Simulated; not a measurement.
## Geometry relaxation, with input and output: MoHS₂ (part 1 of 2)

The run: geometry relaxation of MoHS₂ (slab, 4 atoms in the cell). Method and program: DFT PBE+D3(BJ), scalar-relativistic, plane waves, PAW, PAW set soft_1, spin-polarised.

The input holds or restrains some coordinates. Forces given for the steps count only the free coordinates. Figures and captions count atoms from 1; the log counts them from 0 in places.

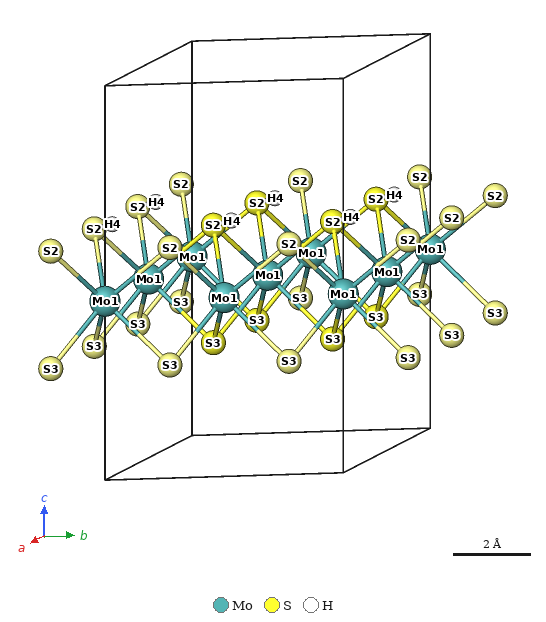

The structure as given in the input (ball-and-stick view of the 2 × 2 repeat of the cell, with the vacuum cut short, seen slightly off an axis; neighbours outside the cell are drawn fainter; atoms are numbered from 1 in the order of the input). An atom can appear more than once, as a periodic image.

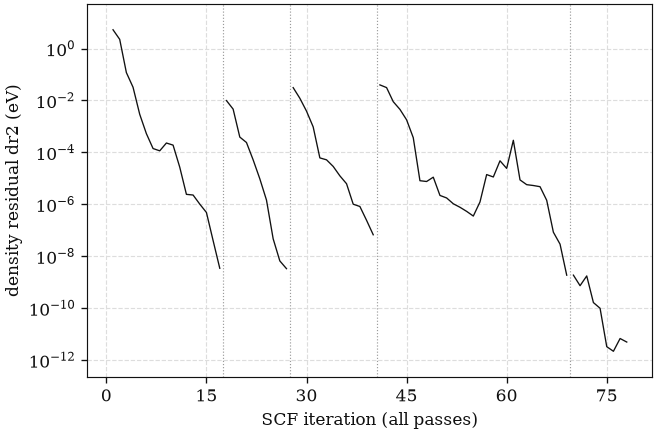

Convergence of the self-consistent field: density residual dr2 against the SCF iteration. The dotted lines part the SCF passes of the relaxation: geometry steps, rejected trials and re-solves on a re-selected basis. The 5 passes take 9 to 29 iterations each, 78 in all.

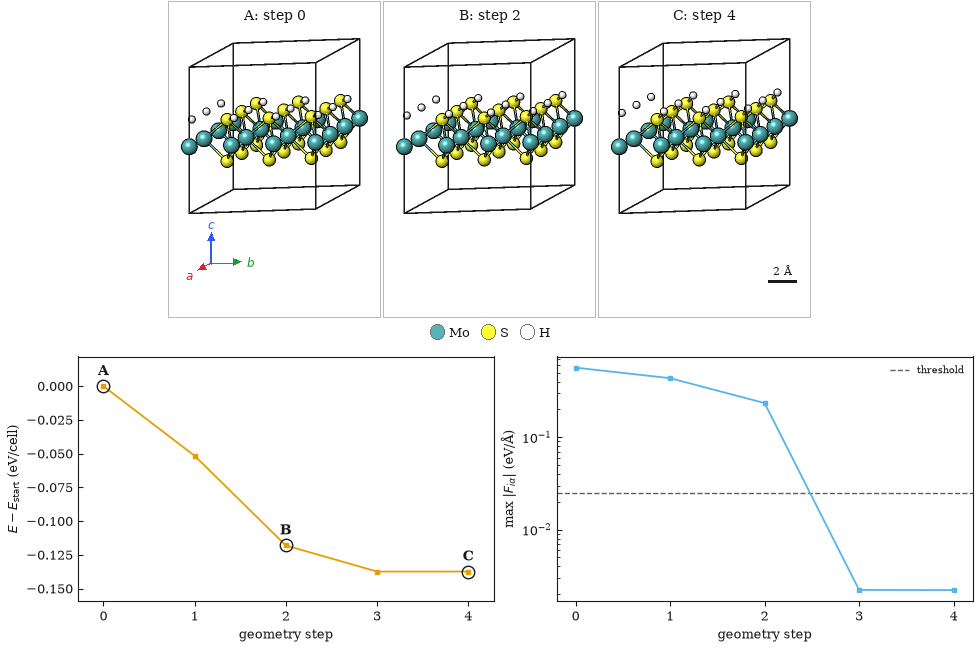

Frames of the restrained relaxation (ball-and-stick view of the 3 × 3 repeat of the cell, with the vacuum cut short, seen slightly off an axis) above the curves, on which the letters mark them (the first geometry is step 0 here and step 1 in the log).

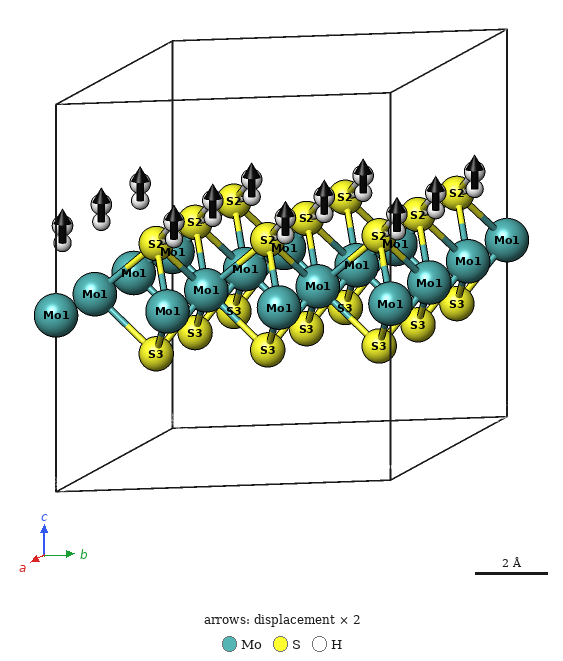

Start (faint) and end (solid) with the displacements as black arrows, magnified 2 times (ball-and-stick view of the 3 × 3 repeat of the cell, with the vacuum cut short, seen slightly off an axis). The atom that moves furthest is H4 (0.49 Å). S and Mo stay in place. The cell doesn't change. Among the contacts that change: S2–H4 1.444 → 1.647 Å. Among the angles that change: Mo1–S2–H4 57.3° → 73.8°, Mo1–S2–H4 114.5° → 124.0°, Mo1–S2–H4 130.8° → 140.2°. The energy falls by 0.137 eV per cell of the calculation in 4 geometry steps. The largest force component goes from 0.57 to 0.0022 eV/Å. (Atoms are counted from 1 in the order of the input.)

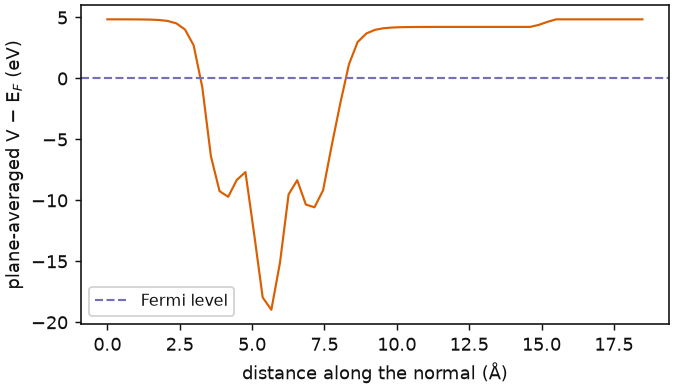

Plane average of the electrostatic potential energy of an electron across the cell, from the Fermi level. The vacuum level lies 4.23 eV above the Fermi level on the upper side and 4.85 eV on the lower.

The input and output of the run follow.

### Input file
```yaml
crystal:
  lattice:
    - [3.154037097, 0.0, 0.0]
    - [-1.5770185485, 2.7314762505, 0.0]
    - [0.0, 0.0, 18.6349133184]
  atoms:
    - { symbol: Mo, position: [0.0, 0.0, 0.2987648273] }
    - { symbol: S, position: [0.3333333333, 0.6666666667, 0.3828788037] }
    - { symbol: S, position: [0.3333333333, 0.6666666667, 0.2146508509] }
    - { symbol: H, position: [0.8333333333, 1.0, 0.4037737526], spin: 1.0 }
basis:
  ecutwfc: 420
kpoints:
  mp_grid: { grid: [9, 9, 1] }
hamiltonian:
  xc: pbe
  pseudopotentials: { kind: paw, paw: { folder: soft_1 } }
  dispersion: d3bj
scf:
  occupations: { method: gaussian, width: 0.05 }
output:
  forces: true
  eigenvalues: true
  populations: true
magnetization:
  spin_polarized: true
relax:
  adjacent_minimum: "off"
  f_tol: 0.025
  max_steps: 16
  constraints: [{ sites: [0, 1, 2] }, { sites: [3], fix: xy }]
efield:
  axis: 3
  dipole_correction: true
  ramp_width: 0.04
```

Launch command:
```bash
dft run input.yaml --threads 1 --pin off --max-ram 3072MiB --backend cpu --events-out ev --progress --plain --runs-dir out
```

### What the program printed
```
Engine: dft, x86_64-unknown-linux-gnu
Pseudopotentials: kind: paw
Pseudopotential: Mo, paw, valence charge 14, recommended cutoff 420 eV (normal), [file]
Pseudopotential: S, paw, valence charge 6, recommended cutoff 420 eV (normal), [file]
Pseudopotential: H, paw, valence charge 1, recommended cutoff 420 eV (normal), [file]
Functional definition: PBE
  parameter kappa = 0.804
  parameter beta = 0.06672455060314922
  exchange = pbe_x(kappa = kappa, mu = beta*pi^2/3)
  correlation = pbe_c(beta = beta)
Crystal: 4 atoms, lattice volume = 160.543 Å³
Basis set: ecut = 420 eV, 3111 PW (Γ), exchange–correlation on 48×48×250 points (8 copies of the dense FFT grid, shifted against one another)
Bands: 18, of which v1, the nominal top of the filled ones, is band 14 counted from 1 (13 counted from 0)
Symmetry: 1 space group operations
k-points: 41 of 81 (time reversal used)
Non-local potential: Mo, projectors of the file, l = 0: 3, l = 1: 2, l = 2: 2, l = 3: 1
Non-local potential: S, projectors of the file, l = 0: 2, l = 1: 2, l = 2: 1
Non-local potential: H, projectors of the file, l = 0: 2, l = 1: 1
PAW form: soft (Blöchl's): semilocal exchange-correlation on the pseudo side does not see the compensation charge
PAW one-centre angular grid: Mo, 590 points (default); XC on 64 Gauss nodes
PAW one-centre angular grid: S, 110 points (default); XC on 64 Gauss nodes
PAW one-centre angular grid: H, 110 points (default); XC on 64 Gauss nodes
Initial density: superposition of atomic densities (neutral atoms: chi_scale 0, normalization atom)
Starting moments: Σ|m| = 1 μB on 1 of 4 sites
Initial wavefunctions: pseudopotential atomic-orbital guess
Functional: x = pbe(κ = 0.804, μ = 0.2195149727645171), c = pbe(β = 0.06672455060314922)
SCF iter   1: F=—  HF=-6778.011256 eV  |F-HF|=—  |Δ(HF+E_count)|=         —  Δρ=2.83e-2 (↑2.40e-2 ↓2.83e-2)  dr2=5.31e0  dr2_m=1.97e-1  M=0.269 μB ∫|m|=0.372 μB  β_m=0.30  ethr=3.10e-3  p=-0.000 e·Å  D=-2.78e-6 V/Å  ΔV_dip=0.00 eV  dr2_dipole=1.37e-1  V_vac-E_F(+/−)=4.55/4.55 eV  ⟨swp⟩=11.5  Hψ=12340  notcnv=0
efield: sawtooth ramp at fractional position 0.7892 (placed from the atoms, in the widest stretch of the axis that holds none; the zero of the levels goes with the place), width 0.0400; the density the first Hamiltonian is built on has a dipole p = -0.000 e·Å; the dipole correction subtracts the counter field D = -2.78e-6 V/Å, which shifts the + side's vacuum level by +0.00 eV against the − side's; the planar-averaged density in the ramp window peaks in size at 3.7e-6 e/Å³
preconditioner: auto → LDOS  [metal: Δε(μ)=0.029 eV  Ē_g=9.470 eV  σ=0.050 eV  W_gap=0.31  n_scr=12 (ndim 8)  ℏωp=12.8 eV  f_vac=0.624  D(μ)=2.04/eV (n_scr^D=8)]
spin=Collinear: LDOS preconditioning applied to the charge; magnetization (m = ρ↑ − ρ↓) channel mixes plain (no charge-response kernel on spin).
SCF iter   2: F=—  HF=-6777.529084 eV  |F-HF|=—  |Δ(HF+E_count)|=   4.82e-1  Δρ=2.03e-2 (↑1.57e-2 ↓2.03e-2)  dr2=2.27e0  dr2_m=1.30e-1  M=0.237 μB ∫|m|=0.316 μB  β_m=0.30  ethr=3.10e-3  p=0.007 e·Å  D=8.31e-3 V/Å  ΔV_dip=-0.15 eV  dr2_dipole=4.44e-2  V_vac-E_F(+/−)=4.27/4.43 eV  ⟨swp⟩=2.6  Hψ=3202  notcnv=0  defer=28  κ⁻¹=1.0e0(r=1)
SCF iter   3: F=—  HF=-6777.226236 eV  |F-HF|=—  |Δ(HF+E_count)|=   3.03e-1  Δρ=1.04e-2 (↑8.05e-3 ↓1.04e-2)  dr2=1.19e-1  dr2_m=8.80e-2  M=0.213 μB ∫|m|=0.275 μB  β_m=0.30  ethr=3.10e-3  p=0.030 e·Å  D=3.40e-2 V/Å  ΔV_dip=-0.63 eV  dr2_dipole=1.16e-3  V_vac-E_F(+/−)=3.83/4.47 eV  ⟨swp⟩=3.5  Hψ=3397  notcnv=0  defer=28  κ⁻¹=1.6e-2(r=2)
SCF iter   4: F=—  HF=-6777.296980 eV  |F-HF|=—  |Δ(HF+E_count)|=   7.07e-2  Δρ=7.46e-3 (↑5.82e-3 ↓7.46e-3)  dr2=3.24e-2  dr2_m=5.54e-2  M=0.186 μB ∫|m|=0.240 μB  β_m=0.30  ethr=4.40e-4  p=0.037 e·Å  D=4.18e-2 V/Å  ΔV_dip=-0.78 eV  dr2_dipole=1.78e-4  V_vac-E_F(+/−)=3.73/4.51 eV  ⟨swp⟩=2.8  Hψ=3096  notcnv=0  defer=26  κ⁻¹=2.9e-3(r=3)
SCF iter   5: F=—  HF=-6777.340775 eV  |F-HF|=—  |Δ(HF+E_count)|=   4.38e-2  Δρ=5.13e-3 (↑4.83e-3 ↓5.13e-3)  dr2=2.94e-3  dr2_m=3.55e-2  M=0.150 μB ∫|m|=0.199 μB  β_m=0.30  ethr=1.20e-4  p=0.044 e·Å  D=4.95e-2 V/Å  ΔV_dip=-0.92 eV  dr2_dipole=2.76e-5  V_vac-E_F(+/−)=3.57/4.49 eV  ⟨swp⟩=2.4  Hψ=2581  notcnv=0  defer=26  κ⁻¹=3.0e-4(r=4)
SCF iter   6: F=—  HF=-6777.368033 eV  |F-HF|=—  |Δ(HF+E_count)|=   2.73e-2  Δρ=4.07e-3 (↑3.74e-3 ↓4.07e-3)  dr2=5.28e-4  dr2_m=2.23e-2  M=0.124 μB ∫|m|=0.167 μB  β_m=0.30  ethr=1.09e-5  p=0.045 e·Å  D=5.11e-2 V/Å  ΔV_dip=-0.95 eV  dr2_dipole=3.43e-5  V_vac-E_F(+/−)=3.50/4.45 eV  ⟨swp⟩=2.6  Hψ=2667  notcnv=0  defer=26  κ⁻¹=2.3e-5(r=5)
SCF iter   7: F=—  HF=-6777.384153 eV  |F-HF|=—  |Δ(HF+E_count)|=   1.61e-2  Δρ=3.20e-3 (↑3.01e-3 ↓3.20e-3)  dr2=1.41e-4  dr2_m=1.41e-2  M=0.102 μB ∫|m|=0.140 μB  β_m=0.30  ethr=1.96e-6  p=0.047 e·Å  D=5.31e-2 V/Å  ΔV_dip=-0.99 eV  dr2_dipole=3.70e-6  V_vac-E_F(+/−)=3.48/4.47 eV  ⟨swp⟩=3.5  Hψ=3293  notcnv=0  defer=26  κ⁻¹=9.4e-6(r=6)
SCF iter   8: F=—  HF=-6777.394031 eV  |F-HF|=—  |Δ(HF+E_count)|=   9.88e-3  Δρ=2.59e-3 (↑2.38e-3 ↓2.59e-3)  dr2=1.15e-4  dr2_m=9.04e-3  M=0.085 μB ∫|m|=0.118 μB  β_m=0.51  ethr=5.23e-7  p=0.047 e·Å  D=5.34e-2 V/Å  ΔV_dip=-0.99 eV  dr2_dipole=6.65e-11  V_vac-E_F(+/−)=3.47/4.47 eV  ⟨swp⟩=3.2  Hψ=2987  notcnv=0  defer=26
Mixer restart at iter 8: flushing history
spin-set hold released at iteration 8 (site moments contracting): the magnetisation degrees of freedom join the quasi-Newton model from the next iteration; the mixer history was flushed
SCF iter   9: F=—  HF=-6777.403691 eV  |F-HF|=—  |Δ(HF+E_count)|=   9.66e-3  Δρ=1.81e-3 (↑1.54e-3 ↓1.81e-3)  dr2=2.30e-4  dr2_m=4.11e-3  M=0.059 μB ∫|m|=0.086 μB  β_m=0.61  ethr=4.25e-7  p=0.048 e·Å  D=5.36e-2 V/Å  ΔV_dip=-1.00 eV  dr2_dipole=6.18e-6  V_vac-E_F(+/−)=3.47/4.47 eV  ⟨swp⟩=3.5  Hψ=3430  notcnv=0  defer=26
density mixer auto → msr1: a metal under ldos (density of states about μ 1.35 of a free-electron gas's, 12 screened modes)
SCF iter  10: F=—  HF=-6777.411834 eV  |F-HF|=—  |Δ(HF+E_count)|=   8.14e-3  Δρ=3.30e-4 (↑3.30e-4 ↓2.66e-4)  dr2=1.91e-4  dr2_m=1.05e-4  M=0.017 μB ∫|m|=0.025 μB  β_m=0.81  ethr=4.25e-7  p=0.048 e·Å  D=5.42e-2 V/Å  ΔV_dip=-1.01 eV  dr2_dipole=1.85e-5  V_vac-E_F(+/−)=3.47/4.48 eV  ⟨swp⟩=4.3  Hψ=4426  notcnv=0  defer=26
SCF iter  11: F=—  HF=-6777.412035 eV  |F-HF|=—  |Δ(HF+E_count)|=   2.02e-4  Δρ=1.59e-4 (↑1.47e-4 ↓1.59e-4)  dr2=2.70e-5  dr2_m=2.81e-5  M=0.011 μB ∫|m|=0.015 μB  β_m=0.78  ethr=4.25e-7  p=0.048 e·Å  D=5.41e-2 V/Å  ΔV_dip=-1.01 eV  dr2_dipole=7.71e-7  V_vac-E_F(+/−)=3.47/4.48 eV  ⟨swp⟩=2.3  Hψ=2576  notcnv=0  defer=24
SCF iter  12: F=—  HF=-6777.412069 eV  |F-HF|=—  |Δ(HF+E_count)|=   3.34e-5  Δρ=7.38e-5 (↑7.38e-5 ↓7.32e-5)  dr2=2.42e-6  dr2_m=7.62e-6  M=0.006 μB ∫|m|=0.008 μB  β_m=0.89  ethr=5.79e-8  p=0.048 e·Å  D=5.42e-2 V/Å  ΔV_dip=-1.01 eV  dr2_dipole=2.58e-7  V_vac-E_F(+/−)=3.47/4.48 eV  ⟨swp⟩=12.0  Hψ=8639  notcnv=0
SCF iter  13: F=—  HF=-6777.412081 eV  |F-HF|=—  |Δ(HF+E_count)|=   1.25e-5  Δρ=3.36e-5 (↑2.82e-5 ↓3.36e-5)  dr2=2.28e-6  dr2_m=1.17e-6  M=0.002 μB ∫|m|=0.003 μB  β_m=0.95  ethr=8.98e-9  p=0.048 e·Å  D=5.41e-2 V/Å  ΔV_dip=-1.01 eV  dr2_dipole=9.33e-8  V_vac-E_F(+/−)=3.47/4.48 eV  ⟨swp⟩=7.8  Hψ=7088  notcnv=0
SCF iter  14: F=—  HF=-6777.412083 eV  |F-HF|=—  |Δ(HF+E_count)|=   1.83e-6  Δρ=1.41e-5 (↑1.41e-5 ↓1.12e-5)  dr2=1.02e-6  dr2_m=1.30e-7  M=0.001 μB ∫|m|=0.001 μB  β_m=0.86  ethr=8.45e-9  p=0.048 e·Å  D=5.41e-2 V/Å  ΔV_dip=-1.01 eV  dr2_dipole=2.89e-8  V_vac-E_F(+/−)=3.47/4.48 eV  ⟨swp⟩=6.3  Hψ=6592  notcnv=0
SCF iter  15: F=—  HF=-6777.412083 eV  |F-HF|=—  |Δ(HF+E_count)|=   2.25e-7  Δρ=5.91e-6 (↑5.39e-6 ↓5.91e-6)  dr2=4.85e-7  dr2_m=2.34e-8  M=0.000 μB ∫|m|=0.000 μB  β_m=0.80  ethr=3.77e-9  p=0.048 e·Å  D=5.42e-2 V/Å  ΔV_dip=-1.01 eV  dr2_dipole=7.51e-8  V_vac-E_F(+/−)=3.47/4.48 eV  ⟨swp⟩=5.5  Hψ=5944  notcnv=0
SCF iter  16: F=—  HF=-6777.412083 eV  |F-HF|=—  |Δ(HF+E_count)|=   3.57e-8  Δρ=2.54e-6 (↑2.51e-6 ↓2.54e-6)  dr2=4.01e-8  dr2_m=5.70e-9  M=0.000 μB ∫|m|=0.000 μB  β_m=0.74  ethr=1.79e-9  p=0.048 e·Å  D=5.41e-2 V/Å  ΔV_dip=-1.01 eV  dr2_dipole=9.61e-9  V_vac-E_F(+/−)=3.47/4.48 eV  ⟨swp⟩=3.6  Hψ=3588  notcnv=0
SCF iter  17: F=-6777.412083 eV  HF=-6777.412083 eV  |F-HF|=4.33e-10  |Δ(HF+E_count)|=   2.12e-8  Δρ=9.23e-7 (↑8.25e-7 ↓9.23e-7)  dr2=3.43e-9  dr2_m=7.25e-10  M=0.000 μB ∫|m|=0.000 μB  ethr=1.48e-10  p=0.048 e·Å  D=5.41e-2 V/Å  ΔV_dip=-1.01 eV  dr2_dipole=6.28e-10  V_vac-E_F(+/−)=3.47/4.48 eV  ⟨swp⟩=2.5  Hψ=3183  notcnv=0
WARN: the starting moments were not kept: the SCF closed with an absolute magnetisation of 6.4e-5 μB, where they sum to 1 μB in size (1 site). That is at most 0.1 of that sum. Measured as dr2_m measures the in/out step, that magnetisation stands 1.3e-9 eV from none, at or under the dr2_threshold of 1.6e-5 eV: it is no larger than a step whose dr2_m would equal this threshold. The system may hold no moment; this SCF shows only that its start led to no more than that. To try another start: raise the starting moments (crystal.atoms[].spin, magnetization.per_species, magnetization.initial_magnetization, or on a non-collinear deck that types none of these the spinor_matrix: blocks that start its atoms; where the total moment is fixed, keep their sum and leave initial_magnetization as it is; typed ones take the place of any that the run laid by itself, positive ones on a crystal's lanthanoids without a Hubbard term where scf.initial_density.shell_occupations: [] is typed) or, if the notice of its spin-set hold's release reads "site moments contracting" or "site moments show no strong build", lengthen the hold (scf.mixing.spin_hold: { on: { confirm: 4 } }). Each may lead to a state that holds a moment. A second SCF, from the converged charge density, with the starting moments and any scf.initial_density.shell_occupations laid on it anew, would have followed, and was not run: the deck does not ask for one (magnetization.retry_lost_moments is false, the default). To let it run, set magnetization.retry_lost_moments: true and run the deck again, where that key's refused combinations let it; where memory then withholds it, that run's warning says so.
SCF 1 converged in 17 iterations: F = -6777.412083 eV  dr2 = 3.43e-9
  greatest PAW one-centre occupation: 0.999 electrons in one spin orbital (limit 2), on the Mo atom at site 0 (counted from 0), in its partial waves of l = 0
relax step   1: F+E_penalty+E_count = -6777.41208327 eV  Δ(F+E_penalty+E_count) = +0.000e0 eV  max|allowed force component| = 5.660e-1 eV/Å  Δτ_max = 0.0000 Å  (17 SCF iters, dr2 threshold 1.56e-5 eV, accepted)
Initial density: handed on by an earlier stage of this run
Starting moments: Σ|m| = 1 μB on 1 of 4 sites; this step starts from the density that it was given
Initial wavefunctions: those handed on with the density
iter 1 solved again at ethr=3.64e-5 eV; its pass at ethr=3.10e-3 eV (dr2=9.82e-3 eV) is discarded
```

A run of the PBE+D3(BJ) relaxation behind this (4 atoms in its input) needed 8.7 min of wall time on one thread of Arm Neoverse N1, with a peak memory of 0.51 GiB. The host was shared, so the time is rough. The program was a development build.
